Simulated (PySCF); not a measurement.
Run report: C2H8F2OSi2, geometry relaxation (part 2 of 2)

The same run, continued: C2H8F2OSi2; PBE0-D3(BJ)/def2-SVP geometry optimisation from a GFN2-xTB Hessian, gas phase (PySCF 2.14.0). The run did not end well.

Geometry of the input (Å):
```
C  -2.8692  -0.2854  -0.3196
Si -1.3124  0.5244  0.2472
F  -0.8467  1.5651  -0.8810
O  -0.0673  -0.5334  0.4901
Si 1.5587  -0.4627  0.7778
C  2.4464  0.7971  -0.2374
F  2.1755  -1.9025  0.4311
H  -2.7149  -0.8265  -1.2581
H  -3.2352  -1.0025  0.4216
H  -3.6600  0.4522  -0.4873
H  -1.5528  1.2792  1.5002
H  1.7797  -0.2057  2.2217
H  2.0826  1.8070  -0.0247
H  3.5214  0.7816  -0.0333
H  2.3084  0.6118  -1.3070
```

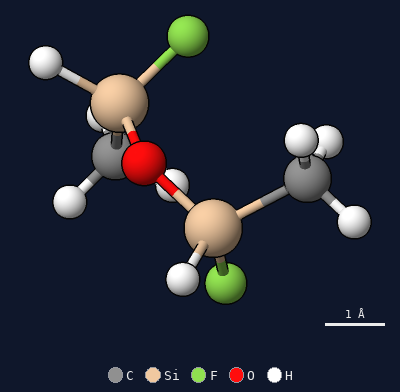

**Figure 1.** The geometry at step 46 of the log (ball-and-stick view, seen at a tilt).

### Trajectory as extended XYZ, continued
```
15
Properties=species:S:1:pos:R:3:forces:R:3 step=31 energy=-25418.33859
C    -2.2687   -0.4075   -0.4706   -0.0380   0.0840  -0.0880
Si   -1.4371    0.8384    0.6216   -0.0800  -0.0960   0.0040
F    -0.9613    2.0858   -0.3073    0.0020   0.0720  -0.0130
O    -0.0778    0.2138    1.3170    0.0060   0.0250   0.0450
Si    1.4201   -0.3572    0.9200   -0.0790  -0.1690  -0.0900
C     2.1650    0.6352   -0.4544    0.1300  -0.0540   0.0360
F     1.2213   -1.8911    0.3993    0.0380   0.1820   0.0460
H    -1.5860   -0.7372   -1.2717   -0.0310   0.0280   0.0400
H    -2.5594   -1.2957    0.1087   -0.0230  -0.0310   0.0270
H    -3.1745    0.0169   -0.9400    0.1120  -0.0590   0.0600
H    -2.3069    1.3741    1.7006    0.0530   0.0030  -0.0530
H     2.2302   -0.4112    2.1580    0.0270  -0.0190   0.0150
H     2.2717    1.6902   -0.1598    0.0050  -0.0030   0.0070
H     3.1570    0.2447   -0.7371   -0.0540   0.0370   0.0380
H     1.5209    0.6004   -1.3431   -0.0680   0.0010  -0.0740
15
Properties=species:S:1:pos:R:3:forces:R:3 step=33 energy=-25418.34142
C    -2.2593   -0.4251   -0.4573    0.0180  -0.0120  -0.0030
Si   -1.4420    0.8455    0.6080    0.0990   0.0280   0.0610
F    -0.9845    2.0927   -0.3351   -0.0010  -0.0370   0.0000
O    -0.0754    0.2500    1.3228   -0.0360   0.0110  -0.0380
Si    1.4066   -0.3551    0.9121   -0.0070   0.0870   0.0400
C     2.1748    0.6410   -0.4449    0.0270   0.0390   0.0620
F     1.1830   -1.8650    0.3585   -0.0420  -0.0890  -0.0360
H    -1.5824   -0.7444   -1.2636    0.0150  -0.0140  -0.0310
H    -2.5268   -1.3156    0.1315   -0.0080   0.0080   0.0110
H    -3.1733   -0.0172   -0.9124   -0.0410  -0.0120  -0.0300
H    -2.3101    1.3959    1.6723   -0.0310   0.0170   0.0370
H     2.2153   -0.4580    2.1494    0.0100  -0.0010   0.0030
H     2.3250    1.6858   -0.1310   -0.0100  -0.0210   0.0000
H     3.1461    0.2219   -0.7435    0.0490  -0.0130  -0.0090
H     1.5174    0.6472   -1.3254   -0.0410   0.0100  -0.0660
15
Properties=species:S:1:pos:R:3:forces:R:3 step=35 energy=-25418.34310
C    -2.2489   -0.4336   -0.4499   -0.0510   0.0640  -0.0330
Si   -1.4439    0.8539    0.6108   -0.0680  -0.0110  -0.0400
F    -0.9957    2.0923   -0.3458    0.0070   0.0260  -0.0080
O    -0.0739    0.2717    1.3210    0.0490  -0.0020   0.0430
Si    1.3980   -0.3523    0.9035   -0.0060  -0.0510   0.0170
C     2.1837    0.6447   -0.4427   -0.0700  -0.0320  -0.0560
F     1.1408   -1.8565    0.3372    0.0020   0.0310   0.0000
H    -1.5647   -0.7632   -1.2472    0.0040   0.0050   0.0040
H    -2.5161   -1.3155    0.1504   -0.0160  -0.0300   0.0210
H    -3.1657   -0.0400   -0.9200    0.0570  -0.0370   0.0260
H    -2.3207    1.4056    1.6721    0.0180  -0.0040  -0.0050
H     2.2067   -0.4802    2.1396   -0.0030  -0.0040  -0.0130
H     2.3500    1.6798   -0.1135    0.0260   0.0510   0.0280
H     3.1460    0.2119   -0.7535    0.0180   0.0040   0.0020
H     1.5186    0.6810   -1.3209    0.0320  -0.0100   0.0150
15
Properties=species:S:1:pos:R:3:forces:R:3 step=37 energy=-25418.34465
C    -2.2457   -0.4493   -0.4354   -0.0240   0.0210   0.0030
Si   -1.4496    0.8629    0.5992    0.0340   0.0010   0.0080
F    -1.0190    2.0946   -0.3756   -0.0020  -0.0170   0.0030
O    -0.0696    0.3056    1.3176    0.0070  -0.0080  -0.0110
Si    1.3877   -0.3501    0.8933   -0.0230  -0.0060   0.0160
C     2.1984    0.6531   -0.4343   -0.0080   0.0290  -0.0060
F     1.0968   -1.8359    0.2948   -0.0010   0.0250   0.0110
H    -1.5623   -0.7819   -1.2310    0.0170  -0.0070  -0.0200
H    -2.4980   -1.3267    0.1794   -0.0100   0.0050   0.0060
H    -3.1681   -0.0725   -0.9043    0.0100  -0.0240   0.0010
H    -2.3241    1.4206    1.6565   -0.0090   0.0110   0.0160
H     2.1896   -0.5220    2.1298   -0.0150   0.0010  -0.0310
H     2.4007    1.6777   -0.0827    0.0020  -0.0440  -0.0050
H     3.1460    0.1963   -0.7580    0.0010   0.0170   0.0020
H     1.5313    0.7275   -1.3079    0.0210  -0.0030   0.0060
15
Properties=species:S:1:pos:R:3:forces:R:3 step=39 energy=-25418.34669
C    -2.2607   -0.4820   -0.3971   -0.0310   0.0060   0.0380
Si   -1.4658    0.8782    0.5795   -0.0680  -0.0230  -0.0480
F    -1.0717    2.0803   -0.4455   -0.0120   0.0080   0.0070
O    -0.0647    0.3582    1.2810    0.0460  -0.0130   0.0350
Si    1.3687   -0.3445    0.8542    0.0180  -0.1320  -0.0190
C     2.2541    0.6775   -0.4127   -0.0370  -0.0030   0.0450
F     1.0150   -1.7938    0.1881    0.0460   0.1720   0.0740
H    -1.5776   -0.8482   -1.1790    0.0170   0.0020   0.0120
H    -2.5047   -1.3314    0.2608    0.0070   0.0180  -0.0210
H    -3.1891   -0.1400   -0.8809    0.0170   0.0010   0.0160
H    -2.3272    1.4593    1.6401    0.0390  -0.0120  -0.0350
H     2.1434   -0.6044    2.0967   -0.0540   0.0090  -0.0790
H     2.5007    1.6723   -0.0100    0.0010  -0.0230   0.0150
H     3.1841    0.1924   -0.7422    0.0370  -0.0150  -0.0020
H     1.6096    0.8256   -1.2916   -0.0240   0.0050  -0.0360
15
Properties=species:S:1:pos:R:3:forces:R:3 step=41 energy=-25418.34877
C    -2.2933   -0.5212   -0.3473    0.0140  -0.0710   0.0680
Si   -1.4837    0.8882    0.5430    0.0540   0.0330  -0.0470
F    -1.1364    2.0540   -0.5444   -0.0320  -0.1110   0.0860
O    -0.0564    0.4097    1.2307   -0.0270  -0.0200  -0.0490
Si    1.3531   -0.3421    0.8051    0.0550   0.0440  -0.0080
C     2.3207    0.7078   -0.3826   -0.0930   0.1160  -0.0430
F     0.9522   -1.7387    0.0638    0.0140   0.0920   0.0320
H    -1.6179   -0.9277   -1.1164    0.0140   0.0070   0.0230
H    -2.5272   -1.3383    0.3576    0.0260   0.0830  -0.0640
H    -3.2266   -0.2092   -0.8386   -0.0220   0.0260   0.0080
H    -2.3082    1.5095    1.6078    0.0020  -0.0020  -0.0260
H     2.0832   -0.6963    2.0533   -0.0570   0.0230  -0.1050
H     2.6164    1.6599    0.1001   -0.0630  -0.1920  -0.1010
H     3.2335    0.1902   -0.7189   -0.0300   0.0320  -0.0010
H     1.7049    0.9538   -1.2720    0.1460  -0.0610   0.2270
15
Properties=species:S:1:pos:R:3:forces:R:3 step=43 energy=-25418.35241
C    -2.3055   -0.5253   -0.3379    0.1310  -0.0500  -0.0290
Si   -1.4878    0.8816    0.5429    0.0300   0.0570   0.0040
F    -1.1464    2.0380   -0.5529   -0.0080  -0.0490   0.0300
O    -0.0565    0.4061    1.2226   -0.0510   0.0200  -0.0360
Si    1.3554   -0.3362    0.7954    0.0250  -0.0650  -0.0130
C     2.3338    0.7137   -0.3757    0.0350  -0.1590  -0.0300
F     0.9547   -1.7252    0.0380    0.0240   0.0990   0.0370
H    -1.6266   -0.9360   -1.1049   -0.0470   0.0170   0.0720
H    -2.5489   -1.3348    0.3664    0.0100  -0.0210   0.0100
H    -3.2326   -0.2055   -0.8309   -0.0830   0.0430  -0.0400
H    -2.3055    1.5158    1.6060    0.0120  -0.0190  -0.0180
H     2.0746   -0.7013    2.0416   -0.0140   0.0000  -0.0360
H     2.6163    1.6620    0.1002    0.0160   0.0830   0.0420
H     3.2543    0.2011   -0.7006   -0.0470   0.0200   0.0290
H     1.7351    0.9455   -1.2689   -0.0320   0.0250  -0.0210
15
Properties=species:S:1:pos:R:3:forces:R:3 step=45 energy=-25418.35510
C    -2.3148   -0.5404   -0.3159   -0.0300   0.0030   0.0160
Si   -1.4928    0.8871    0.5284    0.0090  -0.0040   0.0040
F    -1.1614    2.0190   -0.5935   -0.0080  -0.0110   0.0010
O    -0.0558    0.4261    1.2030    0.0390  -0.0330  -0.0230
Si    1.3482   -0.3341    0.7735   -0.0360   0.0230   0.0210
C     2.3554    0.7237   -0.3620    0.0130   0.0330  -0.0300
F     0.9327   -1.6957   -0.0200   -0.0050   0.0300   0.0100
H    -1.6423   -0.9663   -1.0754    0.0220  -0.0090  -0.0130
H    -2.5501   -1.3377    0.4064    0.0010   0.0180  -0.0040
H    -3.2488   -0.2311   -0.8102    0.0120  -0.0010   0.0130
H    -2.2991    1.5402    1.5874   -0.0020  -0.0050  -0.0120
H     2.0492   -0.7407    2.0162   -0.0100  -0.0010  -0.0180
H     2.6533    1.6562    0.1450   -0.0290  -0.0330  -0.0310
H     3.2700    0.2014   -0.6831   -0.0120   0.0020  -0.0110
H     1.7708    0.9921   -1.2586    0.0380  -0.0100   0.0770
15
Properties=species:S:1:pos:R:3:forces:R:3 step=46 energy=-25418.35639
C    -2.3286   -0.5528   -0.2965    0.0140  -0.0120  -0.0590
Si   -1.4993    0.8864    0.5179    0.0450   0.0150  -0.0110
F    -1.1829    2.0008   -0.6263   -0.0050  -0.0180   0.0170
O    -0.0529    0.4402    1.1841   -0.0080  -0.0120  -0.0190
Si    1.3448   -0.3289    0.7553   -0.0170  -0.0170   0.0010
C     2.3797    0.7345   -0.3491    0.0380  -0.0030  -0.0320
F     0.9159   -1.6674   -0.0713    0.0080   0.0360   0.0170
H    -1.6538   -0.9966   -1.0469   -0.0320   0.0200   0.0330
H    -2.5673   -1.3343    0.4406   -0.0130  -0.0020   0.0100
H    -3.2604   -0.2464   -0.7982    0.0320  -0.0170   0.0240
H    -2.2926    1.5544    1.5758   -0.0170   0.0070   0.0050
H     2.0273   -0.7724    1.9959   -0.0130   0.0010  -0.0180
H     2.6841    1.6541    0.1754   -0.0250  -0.0090  -0.0190
H     3.2918    0.2050   -0.6682   -0.0340   0.0110  -0.0040
H     1.8086    1.0229   -1.2472    0.0260  -0.0010   0.0560
15
Properties=species:S:1:pos:R:3:forces:R:3 step=48 energy=-25418.35741
C    -2.3481   -0.5703   -0.2690   -0.0160   0.0270   0.0150
Si   -1.5042    0.8858    0.5004   -0.0290  -0.0090   0.0010
F    -1.2014    1.9714   -0.6724    0.0050   0.0240  -0.0180
O    -0.0501    0.4528    1.1538    0.0040   0.0090   0.0320
Si    1.3418   -0.3244    0.7277    0.0280  -0.0130   0.0070
C     2.4134    0.7503   -0.3288    0.0140  -0.0630  -0.0080
F     0.9037   -1.6279   -0.1453   -0.0020  -0.0290  -0.0220
H    -1.6810   -1.0384   -1.0086    0.0000  -0.0100  -0.0080
H    -2.5921   -1.3274    0.4920   -0.0030   0.0050  -0.0040
H    -3.2794   -0.2665   -0.7719    0.0150  -0.0210   0.0050
H    -2.2851    1.5789    1.5533    0.0040  -0.0020  -0.0080
H     1.9937   -0.8195    1.9643   -0.0030   0.0050  -0.0020
H     2.7164    1.6538    0.2182    0.0080   0.0620   0.0340
H     3.3238    0.2179   -0.6439   -0.0020  -0.0100  -0.0050
H     1.8630    1.0630   -1.2285   -0.0230   0.0230  -0.0210
15
Properties=species:S:1:pos:R:3:forces:R:3 step=50 energy=-25418.35776
C    -2.3559   -0.5781   -0.2525    0.0080  -0.0260  -0.0170
Si   -1.5024    0.8853    0.4884   -0.0160   0.0300   0.0020
F    -1.1989    1.9516   -0.7029    0.0060   0.0090  -0.0030
O    -0.0483    0.4556    1.1444    0.0120  -0.0150   0.0190
Si    1.3395   -0.3275    0.7124   -0.0040   0.0100  -0.0090
C     2.4233    0.7605   -0.3175   -0.0080   0.0390  -0.0240
F     0.8978   -1.6119   -0.1884    0.0030  -0.0130   0.0020
H    -1.6922   -1.0662   -0.9839   -0.0220   0.0100   0.0250
H    -2.6054   -1.3179    0.5239    0.0010   0.0050  -0.0070
H    -3.2852   -0.2794   -0.7606   -0.0060  -0.0090  -0.0040
H    -2.2752    1.5990    1.5333    0.0010   0.0010  -0.0060
H     1.9779   -0.8475    1.9457    0.0030  -0.0040  -0.0060
H     2.7283    1.6529    0.2526   -0.0120  -0.0270  -0.0270
H     3.3309    0.2268   -0.6372    0.0150   0.0010  -0.0080
H     1.8799    1.0965   -1.2165    0.0190  -0.0090   0.0640
15
Properties=species:S:1:pos:R:3:forces:R:3 step=52 energy=-25418.35806
C    -2.3667   -0.5828   -0.2408   -0.0150  -0.0170   0.0100
Si   -1.5008    0.8851    0.4782   -0.0020   0.0060  -0.0010
F    -1.1908    1.9370   -0.7245    0.0030   0.0010  -0.0010
O    -0.0479    0.4497    1.1351   -0.0210   0.0050   0.0100
Si    1.3402   -0.3306    0.7010    0.0340   0.0080  -0.0010
C     2.4336    0.7699   -0.3068   -0.0380  -0.0140  -0.0160
F     0.9031   -1.6022   -0.2199   -0.0010  -0.0150  -0.0050
H    -1.7098   -1.0870   -0.9660    0.0050  -0.0010   0.0040
H    -2.6196   -1.3091    0.5476    0.0080   0.0130  -0.0080
H    -3.2962   -0.2882   -0.7504   -0.0110   0.0040  -0.0080
H    -2.2661    1.6155    1.5167    0.0010   0.0040  -0.0010
H     1.9678   -0.8697    1.9314    0.0070  -0.0050  -0.0020
H     2.7322    1.6567    0.2722    0.0080   0.0070   0.0090
H     3.3426    0.2417   -0.6301    0.0260  -0.0070  -0.0030
H     1.8927    1.1138   -1.2024   -0.0030   0.0090   0.0120
15
Properties=species:S:1:pos:R:3:forces:R:3 step=54 energy=-25418.35807
C    -2.3856   -0.5847   -0.2202   -0.0090  -0.0350  -0.0310
Si   -1.4840    0.8796    0.4563    0.0310   0.0360   0.0110
F    -1.1307    1.8898   -0.7721    0.0000  -0.0250   0.0120
O    -0.0498    0.4128    1.1350   -0.0150  -0.0020  -0.0180
Si    1.3460   -0.3487    0.6850   -0.0190   0.0140   0.0200
C     2.4270    0.7912   -0.2878    0.0020   0.0590  -0.0300
F     0.9265   -1.6012   -0.2693   -0.0170  -0.0130  -0.0080
H    -1.7397   -1.1258   -0.9283    0.0170  -0.0050   0.0050
H    -2.6511   -1.2782    0.5916    0.0000  -0.0180   0.0260
H    -3.3098   -0.2943   -0.7394   -0.0360   0.0350  -0.0190
H    -2.2335    1.6631    1.4677    0.0070   0.0000  -0.0010
H     1.9697   -0.9156    1.9033    0.0190  -0.0070   0.0200
H     2.7086    1.6663    0.3206    0.0160  -0.0540  -0.0270
H     3.3436    0.2873   -0.6314   -0.0030   0.0220   0.0200
H     1.8772    1.1579   -1.1696    0.0050  -0.0060   0.0200
15
Properties=species:S:1:pos:R:3:forces:R:3 step=56 energy=-25418.35820
C    -2.4412   -0.5864   -0.1918    0.0410  -0.0400  -0.0180
Si   -1.4561    0.8541    0.4235    0.0910   0.0730  -0.0290
F    -1.0149    1.7829   -0.8462   -0.0590  -0.0910   0.0990
O    -0.0567    0.3256    1.1326   -0.0170   0.0130  -0.0170
Si    1.3654   -0.3768    0.6638   -0.0170  -0.0270  -0.0450
C     2.4170    0.8360   -0.2588    0.0400  -0.0250   0.0330
F     0.9824   -1.6048   -0.3409    0.0180   0.0580   0.0330
H    -1.8104   -1.1936   -0.8637   -0.0570   0.0330   0.0560
H    -2.7440   -1.2209    0.6581   -0.0010   0.0270  -0.0660
H    -3.3444   -0.2740   -0.7379    0.0130   0.0030   0.0200
H    -2.1575    1.7328    1.3955    0.0240  -0.0360  -0.0550
H     1.9984   -0.9776    1.8623    0.0020   0.0130   0.0080
H     2.6673    1.6948    0.3824    0.0130  -0.0090   0.0380
H     3.3565    0.3855   -0.6179   -0.0690   0.0070   0.0110
H     1.8524    1.2221   -1.1195   -0.0230   0.0020  -0.0690
15
Properties=species:S:1:pos:R:3:forces:R:3 step=58 energy=-25418.35933
C    -2.4248   -0.5895   -0.1985   -0.0160   0.0430   0.0330
Si   -1.4620    0.8578    0.4345   -0.0080   0.0320  -0.0150
F    -1.0568    1.8024   -0.8311    0.0070  -0.0250   0.0300
O    -0.0521    0.3555    1.1367   -0.0060   0.0120   0.0040
Si    1.3596   -0.3652    0.6696   -0.0050  -0.0230  -0.0430
C     2.4212    0.8249   -0.2682   -0.0060   0.0850   0.0400
F     0.9574   -1.5965   -0.3217    0.0170   0.0180   0.0190
H    -1.7927   -1.1738   -0.8827    0.0210  -0.0400  -0.0250
H    -2.7235   -1.2437    0.6344    0.0000  -0.0200   0.0110
H    -3.3327   -0.2756   -0.7338   -0.0130   0.0190  -0.0160
H    -2.1755    1.7129    1.4146   -0.0020  -0.0090  -0.0170
H     1.9924   -0.9568    1.8724    0.0080   0.0010   0.0060
H     2.6892    1.6824    0.3732   -0.0170  -0.0720  -0.0560
H     3.3502    0.3522   -0.6209   -0.0050  -0.0020  -0.0120
H     1.8647    1.2127   -1.1374    0.0250  -0.0200   0.0400
15
Properties=species:S:1:pos:R:3:forces:R:3 step=60 energy=-25418.36029
C    -2.4445   -0.5844   -0.1934    0.0140  -0.0040  -0.0010
Si   -1.4455    0.8435    0.4277    0.0280   0.0260  -0.0040
F    -0.9957    1.7590   -0.8451   -0.0180  -0.0280   0.0290
O    -0.0541    0.3113    1.1466   -0.0100   0.0050  -0.0060
Si    1.3713   -0.3780    0.6686   -0.0070  -0.0100  -0.0280
C     2.4064    0.8424   -0.2609    0.0300  -0.0160   0.0280
F     0.9913   -1.6062   -0.3350    0.0150   0.0230   0.0200
H    -1.8202   -1.1995   -0.8612   -0.0240   0.0040   0.0160
H    -2.7706   -1.2164    0.6479    0.0000   0.0070  -0.0230
H    -3.3361   -0.2511   -0.7460    0.0090  -0.0010   0.0050
H    -2.1457    1.7318    1.3882    0.0060  -0.0120  -0.0180
H     2.0175   -0.9698    1.8648   -0.0020   0.0050  -0.0020
H     2.6609    1.6979    0.3836    0.0030  -0.0020   0.0110
H     3.3436    0.3928   -0.6246   -0.0370   0.0030  -0.0030
H     1.8358    1.2262   -1.1200   -0.0060   0.0020  -0.0230
```

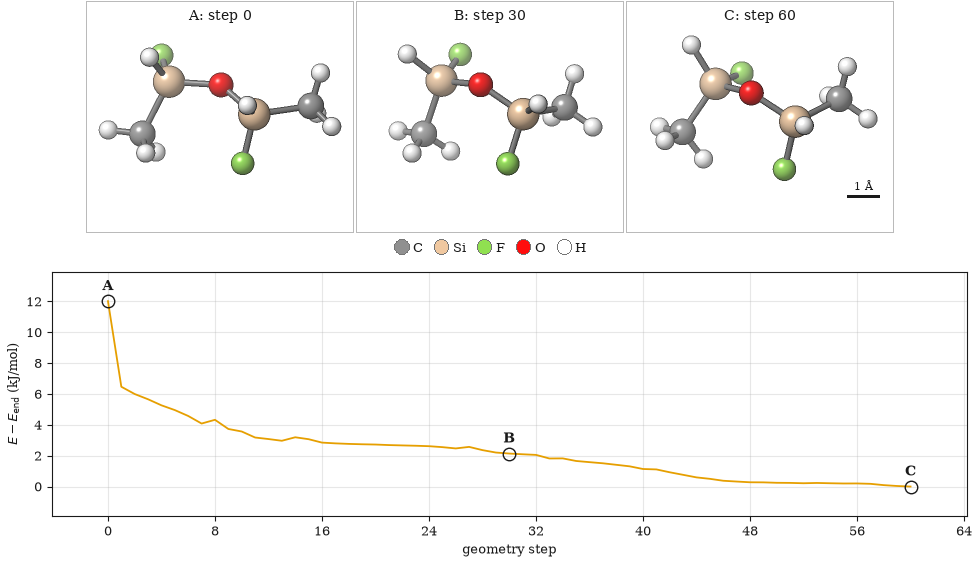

**Figure 2.** Frames of the relaxation (ball-and-stick view, seen at a tilt) above the curves, on which the letters mark them (steps are counted from 0).

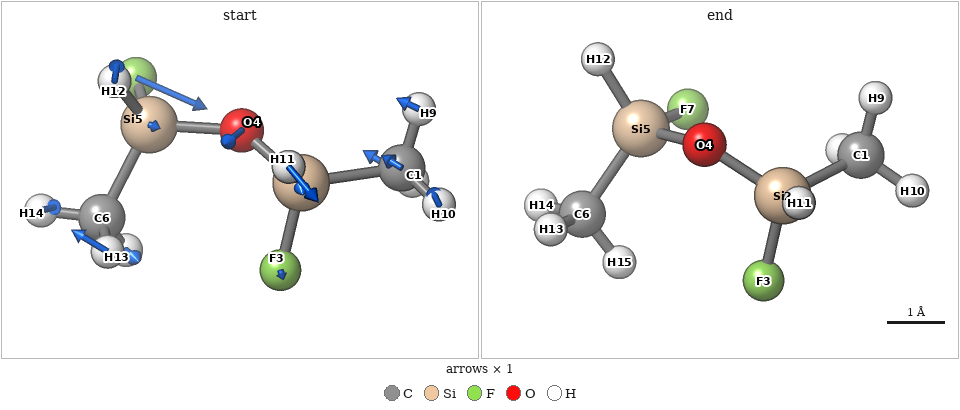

**Figure 3.** Before (left) and after (right) the relaxation, at one scale (ball-and-stick view, seen at a tilt). The blue arrows give the displacements, at true length. The relaxation stopped without meeting its thresholds, so the last structure isn't shown to be converged. After 60 geometry steps the energy has fallen by 12.0 kJ/mol. Largest force component: 0.62 eV/Å at the start, 0.037 eV/Å at the end. F7 moves most after the best rigid fit: 1.38 Å. Largest moves by element: F 1.38 Å, O 1.12 Å, H 1.06 Å, C 0.49 Å, Si 0.40 Å. Among the contacts that change: Si2–F3 1.604 → 1.631 Å, C1–H10 1.094 → 1.101 Å, C1–Si2 1.844 → 1.850 Å, Si5–C6 1.845 → 1.851 Å. Among the angles that change: C1–Si2–H11 110.3° → 115.1°, C1–Si2–O4 113.6° → 110.6°, Si2–C1–H8 111.2° → 109.2°. (Atoms are counted from 1 in the order of the input.)

The PySCF run behind this (15 atoms in its input) lasted 9.3 min of wall time on one thread of Arm Neoverse V1, with a peak memory of 0.6 GiB. The host was shared, so the time is rough.
